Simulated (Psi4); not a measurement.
**C2H5I (iodoethane): PBE0/def2-SVP (core potential, sweep point 7)**

Aim: the vertical ionisation energy of C2H5I (iodoethane) at PBE0/def2-SVP (core potential, sweep point 7), from 2 runs. 

Program for the calculation: Psi4 1.11.

4 further runs of the same task are left out: 4 set aside as unsound or not needed.

## 1. The molecule

C2H5I has 8 atoms, charge 0, and is taken as a singlet. As SMILES, `CCI`. Geometry: relaxed at PBE0-D4/def2-TZVP.

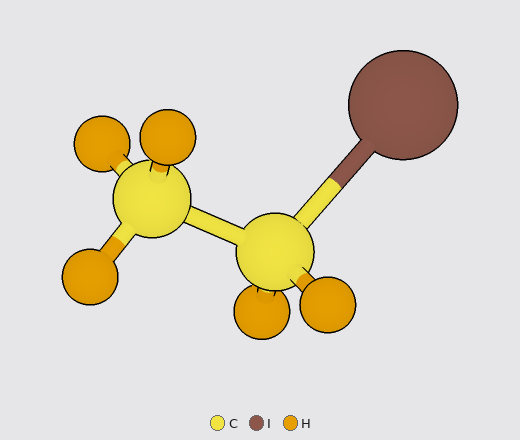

The structure, seen from a chosen angle (carbon yellow, iodine brown, hydrogen amber).

## 2. The energy at PBE0/def2-SVP (core potential, sweep point 7)

input.inp

```
memory 1.6 GB

molecule mol {
  0 1
  C     -0.94522211     1.10016076    -0.56657769
  C      0.47743931    -1.19793518     0.32886904
  I      3.99765892    -0.21911374     2.10173450
  H     -2.71886236     0.50710801    -1.45321829
  H      0.14082239     2.16643872    -1.95701927
  H     -1.40187443     2.36272457     0.99775650
  H      0.99941946    -2.45823133    -1.20899008
  H     -0.54938118    -2.26115179     1.75748309
  units au
  symmetry c1
}

set {
  basis def2-SVP
  reference rks
  puream true
  scf_type pk
  dft_radial_points 150
  dft_spherical_points 974
}

result, w = energy("pbe0", return_wfn=True)
```

Launch:

```sh
psi4 -n 1 input.inp input.out
```

input.out:

```text
[...]
    !!!  WARNING: ECP capability is in beta. Please check occupations closely.  !!!
[...]
  Running in c1 symmetry.
[...]
  Nuclear repulsion =  121.359122360299111
[...]
  Multiplicity = 1
[...]
  Nalpha       = 21
  Nbeta        = 21
[...]
    Number of basis functions: 79
[...]
   @RKS iter   1:  -376.50241982873456   -2.88829e+00   8.77525e-03 ADIIS/DIIS
[...]
   @RKS iter   8:  -376.77790337374438   -5.46241e-08   6.26541e-07 DIIS
[...]
    Orbital Energies [Eh]
    ---------------------
    Doubly Occupied:
       1A    -10.285415     2A    -10.242727     3A     -6.885682
       4A     -4.903096     5A     -4.888465     6A     -4.888316
       7A     -1.929895     8A     -1.925211     9A     -1.925063
      10A     -1.912530    11A     -1.912530    12A     -0.811400
      13A     -0.702947    14A     -0.622246    15A     -0.486599
      16A     -0.453305    17A     -0.418380    18A     -0.384241
      19A     -0.342701    20A     -0.262635    21A     -0.261472
[...]
  @RKS Final Energy:  -376.77790337374438
   => Energetics <=
    Nuclear Repulsion Energy =            121.3591223602991107
    One-Electron Energy =                -864.7344213866861082
    Two-Electron Energy =                 393.1198836709656348
    DFT Exchange-Correlation Energy =     -26.5224880183230454
    Empirical Dispersion Energy =           0.0000000000000000
    VV10 Nonlocal Energy =                  0.0000000000000000
    Total Energy =                       -376.7779033737443797
[...]
 Multipole Moments:
 ------------------------------------------------------------------------------------
     Multipole            Electronic (a.u.)      Nuclear  (a.u.)        Total (a.u.)
 ------------------------------------------------------------------------------------
 L = 1.  Multiply by 2.5417464519 to convert [e a0] to [Debye]
 Dipole X            :         39.8899610          -40.5608901           -0.6709291
 Dipole Y            :         -2.0820065            1.9714610           -0.1105456
 Dipole Z            :         20.9647890          -21.3077356           -0.3429466
 Magnitude           :                                                    0.7615632
[...]
```

It took 32 s on 1 thread of Intel Xeon at 2.70GHz, shared host; peak memory 1.1 GiB.

## 3. The doublet cation

c2h5i.inp

```
memory 1600 mb

molecule geom {
  1 2
  C     -0.94522211     1.10016076    -0.56657769
  C      0.47743931    -1.19793518     0.32886904
  I      3.99765892    -0.21911374     2.10173450
  H     -2.71886236     0.50710801    -1.45321829
  H      0.14082239     2.16643872    -1.95701927
  H     -1.40187443     2.36272457     0.99775650
  H      0.99941946    -2.45823133    -1.20899008
  H     -0.54938118    -2.26115179     1.75748309
  units au
  symmetry c1
}

set {
  basis                def2-SVP
  reference            uks
  puream               true
  scf_type             pk
  dft_radial_points    150
  dft_spherical_points 974
  maxiter              100
}

energy_value, wavefunction = energy('pbe0', return_wfn=True)
```

Launch:

```sh
psi4 -i c2h5i.inp -o c2h5i.out -n 1
```

c2h5i.out:

```text
[...]
    !!!  WARNING: ECP capability is in beta. Please check occupations closely.  !!!
[...]
  Running in c1 symmetry.
[...]
  Nuclear repulsion =  121.359122360299111
[...]
  Multiplicity = 2
[...]
  Nalpha       = 21
  Nbeta        = 20
[...]
    Number of basis functions: 79
[...]
   @UKS iter   1:  -376.23113125590015   -2.61700e+00   7.62249e-03 DIIS/ADIIS
[...]
   @UKS iter  26:  -376.42718217531251   -2.24331e-08   5.19256e-07 DIIS
[...]
   @S^2 Observed:                7.528539862E-01
[...]
    Orbital Energies [Eh]
    ---------------------
    Alpha Occupied:
       1A    -10.508613     2A    -10.420318     3A     -7.196949
       4A     -5.215954     5A     -5.205664     6A     -5.191765
       7A     -2.244031     8A     -2.242702     9A     -2.230876
      10A     -2.223149    11A     -2.221132    12A     -1.048371
      13A     -0.957824    14A     -0.835254    15A     -0.698643
      16A     -0.659461    17A     -0.620426    18A     -0.584738
      19A     -0.565597    20A     -0.560511    21A     -0.531205
    Alpha Virtual:
      22A     -0.259837    23A     -0.100724    24A     -0.062581
      25A     -0.049577    26A     -0.018935    27A     -0.014368
[...]
  @UKS Final Energy:  -376.42718217531251
   => Energetics <=
    Nuclear Repulsion Energy =            121.3591223602991107
    One-Electron Energy =                -853.8483572700740751
    Two-Electron Energy =                 382.3602124512239016
    DFT Exchange-Correlation Energy =     -26.2981597167614645
    Empirical Dispersion Energy =           0.0000000000000000
    VV10 Nonlocal Energy =                  0.0000000000000000
    Total Energy =                       -376.4271821753125096
[...]
 Multipole Moments:
 ------------------------------------------------------------------------------------
     Multipole            Electronic (a.u.)      Nuclear  (a.u.)        Total (a.u.)
 ------------------------------------------------------------------------------------
 L = 1.  Multiply by 2.5417464519 to convert [e a0] to [Debye]
 Dipole X            :         39.6754791          -40.5608901           -0.8854110
 Dipole Y            :         -2.1739294            1.9714610           -0.2024684
 Dipole Z            :         20.8589353          -21.3077356           -0.4488003
 Magnitude           :                                                    1.0130981
[...]
```

Run time: 2.4 min. Hardware: 1 thread of Intel Xeon at 2.70GHz, shared host; peak memory 1.1 GiB.

## 4. Results

At PBE0/def2-SVP (core potential, sweep point 7):

| quantity | value |
| --- | --- |
| singlet C2H5I: total energy | -376.77790 Eh |
| singlet C2H5I: dipole moment | 1.94 D |
| singlet C2H5I: HOMO energy | -7.12 eV |
| singlet C2H5I: LUMO energy | -0.52 eV |
| singlet C2H5I: HOMO–LUMO gap | 6.59 eV |
| doublet cation: total energy | -376.42718 Eh |
| doublet cation: HOMO energy (highest over α and β) | -14.10 eV |
| doublet cation: LUMO energy (lowest over α and β) | -11.91 eV |
| doublet cation: ⟨S²⟩ | 0.753 |
| vertical ionisation energy (to the doublet cation) | 9.544 eV |

In words: The vertical ionisation energy comes to 9.54 eV (220 kcal/mol). −ε(HOMO) before ionisation, 7.12 eV, is 2.43 eV below this ionisation energy.
